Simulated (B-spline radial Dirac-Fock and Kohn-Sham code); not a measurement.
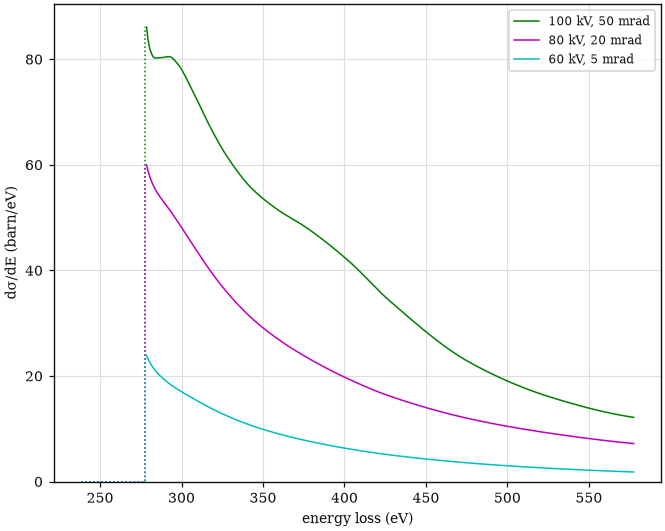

Energy-differential cross section of an inner-shell edge in electron energy loss, for the beam voltage and collection angle in the key. Species: atomic Md, O3 (5p3/2) edge at 277.5 eV (a computed orbital energy). Computed with a radial B-spline solver: the first Born approximation on oscillator strengths in a Dirac–Hartree–Slater potential with a Latter tail, continuum alone (no white lines or fine structure).

### What partial cross section goes with a 100 eV window at 100 kV, 50 mrad?

6410 barn.

### What shape has the edge at 100 kV, 50 mrad?

An edge that is largest at threshold, dips and rises to a second, lower hump.
